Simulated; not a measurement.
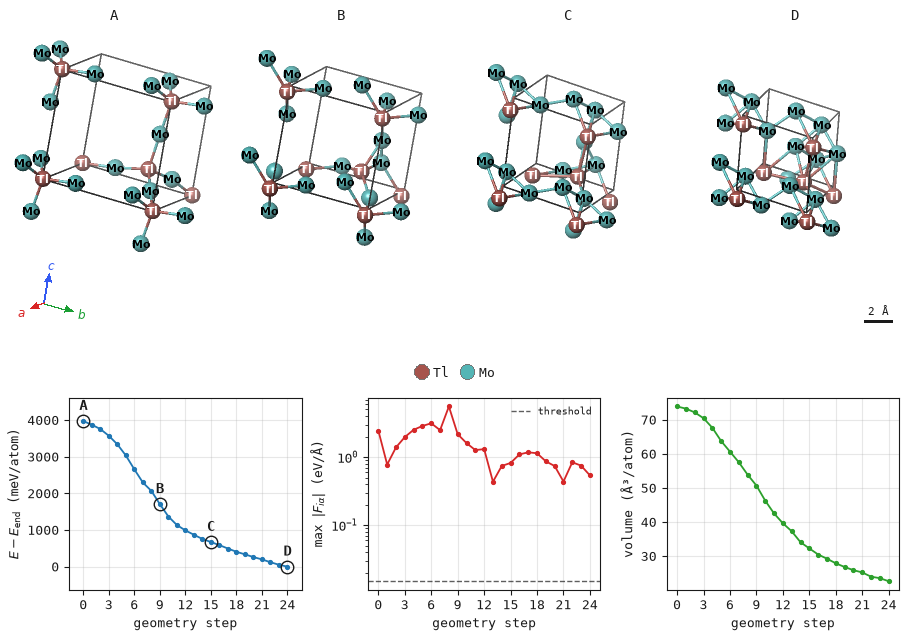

Frames of a relaxation of a crystal of TlMo2 (built on the beta-cristobalite_227 type) (coarse preliminary run), marked on the history of the run. Style: ball-and-stick. Shown: the cell of the calculation, reduced to other axes, slightly off an axis. Lengths and directions refer to the drawn axes.

Computed with DFT PBE, scalar-relativistic, plane waves, PAW.

The input:
```yaml
crystal:
  lattice:
    - [-0.0117477349, 5.9602030093, 6.1753706324]
    - [6.1474417196, 0.0440670074, 6.1195558902]
    - [6.1291601838, 5.8861067314, 0.0623485431]
  atoms:
    - { symbol: Tl, position: [0.0024638101, -0.0138512068, 0.0115808766] }
    - { symbol: Tl, position: [0.2411008786, 0.2684383624, 0.2378939133] }
    - { symbol: Mo, position: [0.1004813649, 0.121293206, 0.1424740478] }
    - { symbol: Mo, position: [0.6287848075, 0.1103140371, 0.1279796211] }
    - { symbol: Mo, position: [0.1580141711, 0.1204294036, 0.6147533682] }
    - { symbol: Mo, position: [0.1191549678, 0.6433761976, 0.1153181731] }
basis:
  ecutwfc: 420
kpoints:
  mp_grid: { grid: [4, 4, 4] }
hamiltonian:
  xc: pbe
scf:
  occupations: { method: gaussian, width: 0.1 }
output:
  forces: true
  stress: true
  eigenvalues: true
relax:
  adjacent_minimum: "off"
  f_tol: 0.015
  max_steps: 120
  cell: { stress_tol: 0.15 }
```

Launched with:
```bash
dft run input.yaml --threads 1 --pin off --max-ram 2560MiB --backend cpu --events-out ev --progress --plain --runs-dir out
```

What happens along the run?

Answer. The run was cut off at its time limit before the relaxation converged, so the last structure is only a point on the way. The energy falls by 3976 meV per atom in 24 geometry steps. Largest force component: 2.4 eV/Å at the start, 0.54 eV/Å at the end. Pressure: 0.18 GPa at the start and −0.65 GPa at the end. The atom that moves furthest relative to the cell is Tl1 (2.04 Å along [3 1 0]). By element the largest moves are Tl 2.04 Å, Mo 1.86 Å. The drawn cell changes as follows: a 8.415 → 7.422 Å (−11.8 %), b 8.498 → 5.528 Å (−34.9 %), c 8.540 → 6.593 Å (−22.8 %), α 92.3° → 93.2°, β 118.5° → 138.8°, γ 118.3° → 112.4°; the volume changes by −69.4 %. Among the contacts that change: Tl1–Mo3 8.913 → 3.162 Å, Mo4–Mo6 7.385 → 2.703 Å, Mo3–Mo4 7.293 → 2.805 Å, Mo3–Mo5 7.075 → 2.671 Å. New bonds form: Mo3–Mo5 (4.27 → 2.54 Å), Mo3–Mo5 (7.08 → 2.67 Å), Mo3–Mo6 (4.19 → 2.43 Å), Mo4–Mo5 (4.15 → 2.64 Å). Bond angles that change, for instance: Tl1–Mo3–Tl2 172.6° → 58.2°, Tl1–Mo4–Tl2 175.4° → 61.5°, Mo3–Tl2–Mo4 108.8° → 59.0°. The space group stays P1 (No. 1). The run took 15 min on 1 thread of Intel(R) Xeon(R) 6975P-C (Granite Rapids), with other jobs on the host, peak memory 0.96 GiB. From step 0 to 9: Mo5 moves most (1.17 Å), volume −31.4 %, energy −2270 meV per atom. From step 9 to 15: Tl1 moves most (0.78 Å), volume −36.4 %, energy −1034 meV per atom. From step 15 to 24: Mo4 moves most (0.97 Å), volume −29.8 %, energy −673 meV per atom.

```json
{"step": "0", "E − E(0), meV/atom": "0.00", "largest force component, eV/Å": "2.4442", "pressure, GPa": "0.18", "volume, Å³/atom": "73.913"}
{"step": "1", "E − E(0), meV/atom": "-101.49", "largest force component, eV/Å": "0.7771", "pressure, GPa": "-0.34", "volume, Å³/atom": "73.281"}
{"step": "2", "E − E(0), meV/atom": "-218.18", "largest force component, eV/Å": "1.3870", "pressure, GPa": "-0.80", "volume, Å³/atom": "72.175"}
{"step": "3", "E − E(0), meV/atom": "-402.77", "largest force component, eV/Å": "1.9651", "pressure, GPa": "-1.49", "volume, Å³/atom": "70.469"}
{"step": "4", "E − E(0), meV/atom": "-635.53", "largest force component, eV/Å": "2.5156", "pressure, GPa": "-2.21", "volume, Å³/atom": "67.655"}
{"step": "5", "E − E(0), meV/atom": "-940.31", "largest force component, eV/Å": "2.8611", "pressure, GPa": "-3.08", "volume, Å³/atom": "63.758"}
{"step": "6", "E − E(0), meV/atom": "-1319.31", "largest force component, eV/Å": "3.1338", "pressure, GPa": "-4.03", "volume, Å³/atom": "60.662"}
{"step": "7", "E − E(0), meV/atom": "-1677.84", "largest force component, eV/Å": "2.4847", "pressure, GPa": "-3.73", "volume, Å³/atom": "57.553"}
{"step": "8", "E − E(0), meV/atom": "-1907.38", "largest force component, eV/Å": "5.5310", "pressure, GPa": "-1.00", "volume, Å³/atom": "53.903"}
{"step": "9", "E − E(0), meV/atom": "-2269.58", "largest force component, eV/Å": "2.1649", "pressure, GPa": "-3.65", "volume, Å³/atom": "50.708"}
{"step": "10", "E − E(0), meV/atom": "-2606.73", "largest force component, eV/Å": "1.6047", "pressure, GPa": "-3.43", "volume, Å³/atom": "46.267"}
{"step": "11", "E − E(0), meV/atom": "-2839.16", "largest force component, eV/Å": "1.2654", "pressure, GPa": "-1.39", "volume, Å³/atom": "42.522"}
{"step": "12", "E − E(0), meV/atom": "-2986.29", "largest force component, eV/Å": "1.3084", "pressure, GPa": "-1.68", "volume, Å³/atom": "39.649"}
{"step": "13", "E − E(0), meV/atom": "-3104.87", "largest force component, eV/Å": "0.4345", "pressure, GPa": "-2.69", "volume, Å³/atom": "37.302"}
{"step": "14", "E − E(0), meV/atom": "-3219.92", "largest force component, eV/Å": "0.7401", "pressure, GPa": "-1.73", "volume, Å³/atom": "34.094"}
{"step": "15", "E − E(0), meV/atom": "-3303.53", "largest force component, eV/Å": "0.8194", "pressure, GPa": "-1.76", "volume, Å³/atom": "32.272"}
{"step": "16", "E − E(0), meV/atom": "-3387.84", "largest force component, eV/Å": "1.0939", "pressure, GPa": "-1.09", "volume, Å³/atom": "30.488"}
{"step": "17", "E − E(0), meV/atom": "-3481.25", "largest force component, eV/Å": "1.1735", "pressure, GPa": "-1.54", "volume, Å³/atom": "29.256"}
{"step": "18", "E − E(0), meV/atom": "-3569.82", "largest force component, eV/Å": "1.1378", "pressure, GPa": "-1.14", "volume, Å³/atom": "27.909"}
{"step": "19", "E − E(0), meV/atom": "-3640.13", "largest force component, eV/Å": "0.8649", "pressure, GPa": "-0.60", "volume, Å³/atom": "26.829"}
{"step": "20", "E − E(0), meV/atom": "-3713.81", "largest force component, eV/Å": "0.7385", "pressure, GPa": "-0.57", "volume, Å³/atom": "25.896"}
{"step": "21", "E − E(0), meV/atom": "-3777.85", "largest force component, eV/Å": "0.4372", "pressure, GPa": "-1.13", "volume, Å³/atom": "25.229"}
{"step": "22", "E − E(0), meV/atom": "-3854.96", "largest force component, eV/Å": "0.8387", "pressure, GPa": "0.38", "volume, Å³/atom": "23.984"}
{"step": "23", "E − E(0), meV/atom": "-3924.20", "largest force component, eV/Å": "0.7476", "pressure, GPa": "-1.34", "volume, Å³/atom": "23.548"}
{"step": "24", "E − E(0), meV/atom": "-3976.26", "largest force component, eV/Å": "0.5382", "pressure, GPa": "-0.65", "volume, Å³/atom": "22.648"}
```
